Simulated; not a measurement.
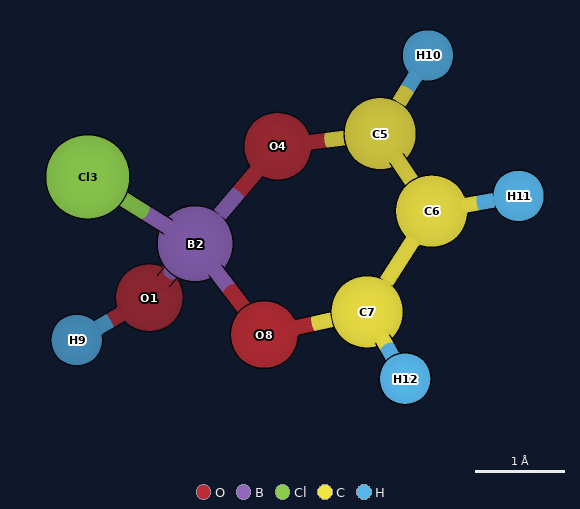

C3H4BClO3, before the relaxation. The picture is a ball-and-stick view, seen at a tilt.

The start comes from GFN2-xTB.

These are results of RKS PBE0-D4/def2-TZVP, not measurements.

Input
```yaml
crystal:
  periodic: [false, false, false]
  atoms:
    - {symbol: O, position_ang: [-1.201590, 0.528090, 1.995010]}
    - {symbol: B, position_ang: [-0.103840, 0.341060, 1.193420]}
    - {symbol: Cl, position_ang: [1.566170, 0.507390, 1.993680]}
    - {symbol: O, position_ang: [-0.132200, 1.322680, 0.060480]}
    - {symbol: C, position_ang: [0.064660, 0.982010, -1.148610]}
    - {symbol: C, position_ang: [0.227860, -0.322880, -1.582030]}
    - {symbol: C, position_ang: [0.120300, -1.324500, -0.623320]}
    - {symbol: O, position_ang: [-0.068900, -1.117330, 0.609030]}
    - {symbol: H, position_ang: [-1.134950, 0.201190, 2.890290]}
    - {symbol: H, position_ang: [0.084140, 1.810340, -1.856260]}
    - {symbol: H, position_ang: [0.395430, -0.553980, -2.616930]}
    - {symbol: H, position_ang: [0.182940, -2.374090, -0.914750]}
basis:
  gaussian: {orbitals: def2-TZVP}
hamiltonian: {xc: pbe0, dispersion: d4}
relax: {f_tol: 0.005, max_steps: 150}
```

Run as
```bash
dft run in.yaml --threads 4 --pin off --events-out ev --progress --plain --max-ram 11315MiB
```

Where does the relaxation end?

Over 18 accepted moves (23 points after the start) the energy falls by 1.11 kcal/mol. Largest force component: 0.65 eV/Å at the start, 0.0043 eV/Å at the end. The line search rejected the trial steps at points 5, 9, 14, 18, 20 of the run, counted from 0. The largest move after the best rigid fit is that of H9, 0.41 Å. By element the largest moves are H 0.41 Å, O 0.16 Å, B 0.12 Å, C 0.11 Å, Cl 0.10 Å. Some distances before and after: B2–O8 1.572 → 1.522 Å, B2–O4 1.499 → 1.521 Å, O1–B2 1.372 → 1.383 Å, C6–C7 1.391 → 1.383 Å. Bond angles that change, for instance: Cl3–B2–O8 102.9° → 106.8°, B2–O1–H9 116.4° → 112.6°. Among other motions, torsion angles change about O1–B2 by about 35°.

Step by step:

```json
{"step": "0", "E − E(0), kcal/mol": "0.00", "largest force component, eV/Å": "0.6454", "note": ""}
{"step": "1", "E − E(0), kcal/mol": "-0.50", "largest force component, eV/Å": "0.3250", "note": ""}
{"step": "2", "E − E(0), kcal/mol": "-0.74", "largest force component, eV/Å": "0.1426", "note": ""}
{"step": "3", "E − E(0), kcal/mol": "-0.82", "largest force component, eV/Å": "0.2937", "note": ""}
{"step": "4", "E − E(0), kcal/mol": "-0.91", "largest force component, eV/Å": "0.3065", "note": ""}
{"step": "5", "E − E(0), kcal/mol": "-0.68", "largest force component, eV/Å": "0.4550", "note": "rejected"}
{"step": "6", "E − E(0), kcal/mol": "-0.97", "largest force component, eV/Å": "0.1195", "note": ""}
{"step": "7", "E − E(0), kcal/mol": "-1.00", "largest force component, eV/Å": "0.1328", "note": ""}
{"step": "8", "E − E(0), kcal/mol": "-1.09", "largest force component, eV/Å": "0.0420", "note": ""}
{"step": "9", "E − E(0), kcal/mol": "-1.08", "largest force component, eV/Å": "0.3224", "note": "rejected"}
{"step": "10", "E − E(0), kcal/mol": "-1.09", "largest force component, eV/Å": "0.0309", "note": ""}
{"step": "11", "E − E(0), kcal/mol": "-1.10", "largest force component, eV/Å": "0.0959", "note": ""}
{"step": "12", "E − E(0), kcal/mol": "-1.10", "largest force component, eV/Å": "0.0938", "note": ""}
{"step": "13", "E − E(0), kcal/mol": "-1.10", "largest force component, eV/Å": "0.0377", "note": ""}
{"step": "14", "E − E(0), kcal/mol": "-1.10", "largest force component, eV/Å": "0.0345", "note": "rejected"}
{"step": "15", "E − E(0), kcal/mol": "-1.10", "largest force component, eV/Å": "0.0124", "note": ""}
{"step": "16", "E − E(0), kcal/mol": "-1.11", "largest force component, eV/Å": "0.0071", "note": ""}
{"step": "17", "E − E(0), kcal/mol": "-1.11", "largest force component, eV/Å": "0.0075", "note": ""}
{"step": "18", "E − E(0), kcal/mol": "6.23", "largest force component, eV/Å": "3.9447", "note": "rejected"}
{"step": "19", "E − E(0), kcal/mol": "-1.11", "largest force component, eV/Å": "0.0072", "note": ""}
{"step": "20", "E − E(0), kcal/mol": "-1.11", "largest force component, eV/Å": "0.0220", "note": "rejected"}
{"step": "21", "E − E(0), kcal/mol": "-1.11", "largest force component, eV/Å": "0.0060", "note": ""}
{"step": "22", "E − E(0), kcal/mol": "-1.11", "largest force component, eV/Å": "0.0058", "note": ""}
{"step": "23", "E − E(0), kcal/mol": "-1.11", "largest force component, eV/Å": "0.0043", "note": ""}
```

The structure at the end:

```xyz
12

O    -1.2243    0.3820    2.0642
B    -0.1630    0.2379    1.1895
Cl    1.5266    0.4425    1.9272
O    -0.2793    1.2539    0.0643
C     0.0408    0.9721   -1.1325
C     0.3401   -0.3064   -1.5667
C     0.1171   -1.3307   -0.6644
O    -0.1993   -1.1430    0.5516
H    -0.9402    0.5600    2.9603
H     0.0225    1.8137   -1.8251
H     0.5972   -0.5069   -2.5948
H     0.1619   -2.3752   -0.9736
```

After the run, drawn alike:

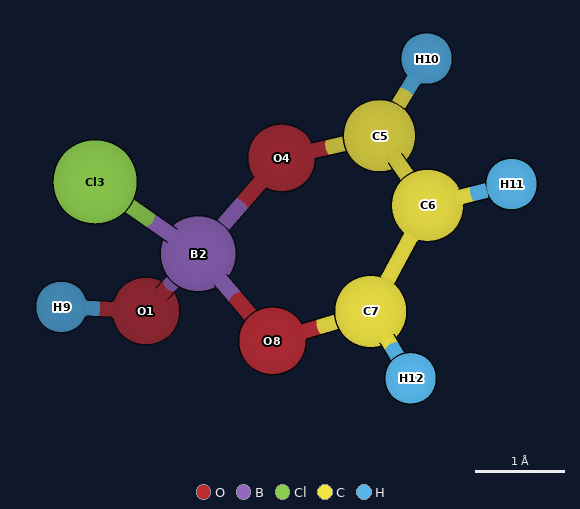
